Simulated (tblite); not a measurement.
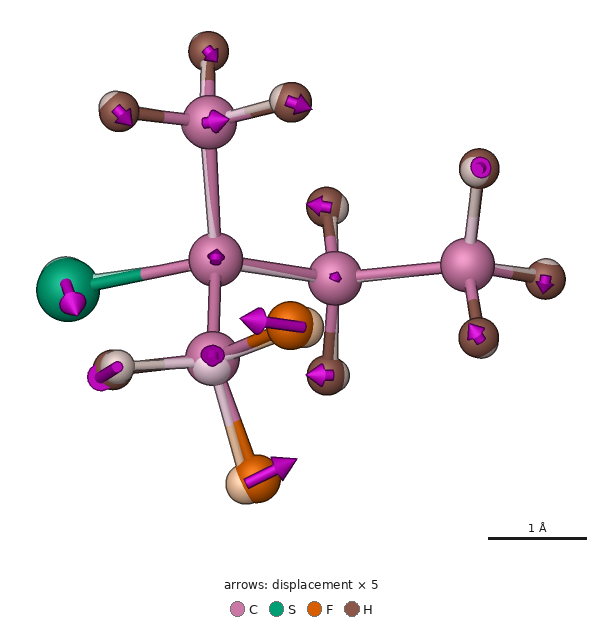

A relaxation of C$_{5}$H$_{9}$F$_{2}$S (charge −1). The starting structure is drawn faded, the final one solid; purple arrows show the displacements, 5 times their true length. The two geometries are superimposed by the best rigid fit.

The picture is a ball-and-stick view, seen at a tilt.

The calculation used GFN2-xTB geometry optimisation, gas phase in tblite. 

Describe the change and its energy.

Answer. An H atom moves most after the best rigid fit: 0.17 Å. By element the largest moves are H 0.17 Å, F 0.16 Å, S 0.12 Å, C 0.06 Å. Some distances before and after: C–S 1.890 → 1.821 Å, C–C 1.553 → 1.523 Å, C–H 1.113 → 1.091 Å, C–F 1.370 → 1.388 Å. Among the angles between lasting bonds that change: C–C–S 104.5° → 109.2°, C–C–F 109.3° → 114.1°, S–C–C 109.8° → 105.2°. The energy falls by 19.6 kJ/mol in 42 geometry steps.
